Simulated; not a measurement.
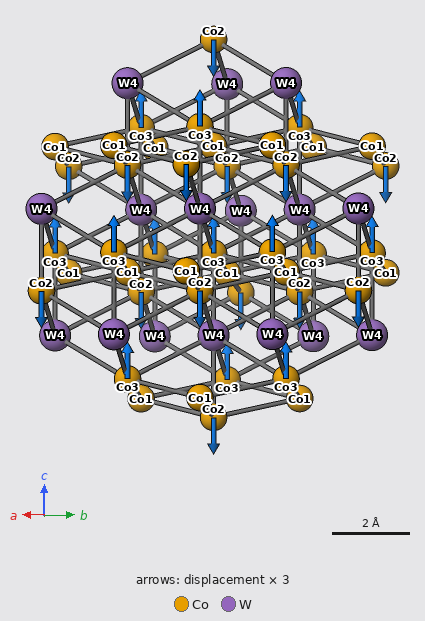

A relaxation of solid Co3W (a generated structure, set up in R-3m) (coarse preliminary run). The starting structure is drawn; blue arrows show the displacements (the part carried along by the change of the cell is left out), magnified 3 times.

Style: ball-and-stick. Shown: the atoms within 5.8 Å of the atom that moves most (axes of the conventional cell (3 times the calculation's cell)), from a free direction. Lengths and directions refer to the drawn axes.

Method: DFT PBE, scalar-relativistic, plane waves, PAW.

Input
```yaml
crystal:
  lattice:
    - [2.10054206, 1.21274852, 3.3018196]
    - [-2.10054206, 1.21274852, 3.3018196]
    - [0.0, -2.42549705, 3.3018196]
  atoms:
    - { symbol: Co, position: [0.0, 0.0, 0.0], spin: 3.0 }
    - { symbol: Co, position: [0.28298287, 0.28298287, 0.28298287], spin: 3.0 }
    - { symbol: Co, position: [0.71701713, 0.71701713, 0.71701713], spin: -3.0 }
    - { symbol: W, position: [0.5, 0.5, 0.5] }
basis:
  ecutwfc: 420
kpoints:
  mp_grid: { grid: [6, 6, 6] }
hamiltonian:
  xc: pbe
scf:
  occupations: { method: gaussian, width: 0.1 }
  lower_state_search: "off"
output:
  forces: true
  stress: true
  eigenvalues: true
  populations: true
magnetization:
  spin_polarized: true
relax:
  adjacent_minimum: "off"
  f_tol: 0.04
  max_steps: 70
  cell: { stress_tol: 0.4 }
```

Run as
```bash
dft run input.yaml --threads 4 --pin off --max-ram 8192MiB --backend cpu --events-out ev --progress --plain --runs-dir out
```

Describe the change and its energy.

After 3 accepted moves (4 points after the start) the energy has fallen by 0.982 eV per cell of the calculation. The largest force component goes from 3.4 to 0.0039 eV/Å. The pressure goes from −0.14 to −0.11 GPa. The SCF was repeated once at an unchanged geometry on a basis and grid sized afresh for the cell, which shifted the energy by 1.8 meV per cell of the calculation at most. The largest moves relative to the cell, 0.33 Å, are those of Co2 and Co3. Co3 goes along +c. W stays in place. The volume changes by −5.4 %, with a = b 4.201 → 4.073 Å (−3.1 %), c 9.905 → 9.975 Å (+0.7 %). Near-neighbour distances that change, for instance: Co2–W4 2.150 → 2.494 Å, Co1–Co2 2.803 → 2.493 Å, Co2–W4 (another image) 2.685 → 2.494 Å, Co1–W4 2.934 → 2.880 Å. Among the angles between lasting bonds that change: Co2–Co1–Co3 64.0° → 70.5°, Co2–Co1–Co2 116.0° → 109.5°. The space group (tolerance 0.01 Å) goes from R-3m (No. 166) to Fm-3m (No. 225). The program noted that the starting moments weren't kept. The run may lie on a higher electronic state than the lowest, so the end point isn't shown to be the ground-state structure. The run took 50 s on 4 threads of Intel(R) Xeon(R) Processor @ 2.70GHz, on a shared host, peak memory 0.5 GiB.
